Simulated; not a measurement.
# Relaxation around Cr on the Ga site in GaN

Cr on the Ga site in GaN, a crystal with space group F4̄3m: charge state +1, in a supercell of 54 atoms whose total spin moment was set to 2 μB. The atoms were relaxed with r²SCAN.

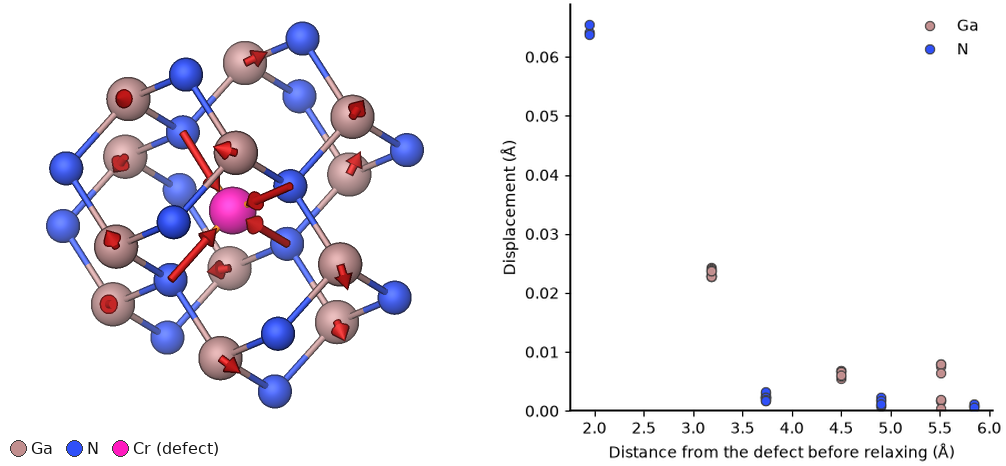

Left: the surroundings of the defect before relaxing, with arrows 23 times as long as the displacements. Right: how far each other atom moves.

The nearest neighbours of the Cr atom are four N. Their distance from it shrinks from 1.95 to 1.88 Å on average. The largest displacement of another atom is 0.07 Å; beyond 4.8 Å, half the shortest distance between a defect and its periodic image, no atom moves by more than 0.01 Å.

Cost of the run (relaxation of atoms, r2SCAN, spin-polarised, CrGa26N27, 54 atoms, charge +1, k-mesh 2×2×2, cutoff 500 eV): 10 min of wall time on 4 threads of Arm Neoverse V1, shared host.
